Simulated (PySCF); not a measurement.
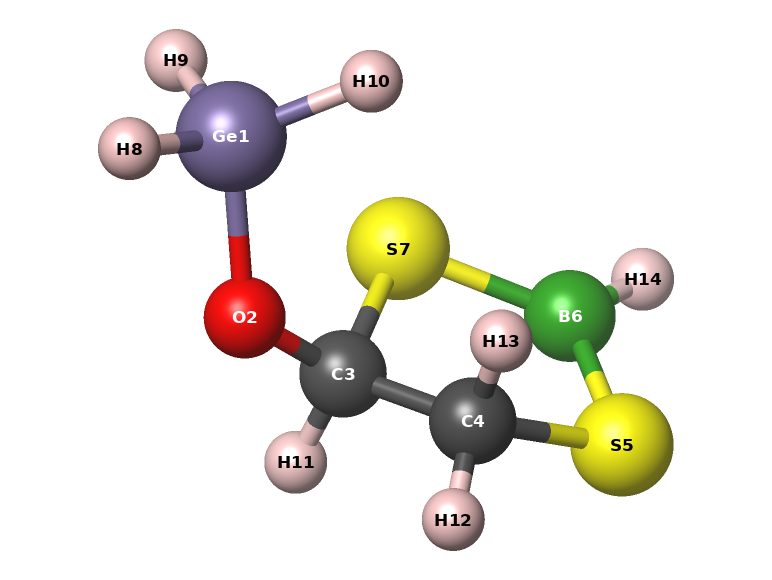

Computed geometry: GFN2-xTB optimisation. No frequency run is at hand to confirm it as a minimum. Properties computed with B3LYP/pcJ-1 (pcSseg-1 on Ge) indirect spin-spin coupling, non-relativistic, gas phase (PySCF 2.14.0). Isotopes: 11B, 13C, 1H, 17O, 33S.

Give the spin–spin coupling constants of these pairs, with the number of bonds between them: S5/B6, B6/S7, B6/H14, C3/B6, B6/H12.

| pair | bonds apart | J (Hz) |
| --- | --- | --- |
| S5, B6 | 1 | −8.4 |
| B6, S7 | 1 | −8.3 |
| B6, H14 | 1 | 164.2 |
| C3, B6 | 2 | 2.2 |
| B6, H12 | 3 | 6.7 |

The geometry is semi-empirical. Around B, Ge such bond lengths and angles can be off by a tenth of an ångström or more and by several degrees, and values that hang on the shape move with them.

Cost: the PySCF run behind this (14 atoms in its input) took 1.8 min of wall time on one thread of Arm Neoverse V1, with a peak memory of 1.2 GiB. The host was shared with other jobs.
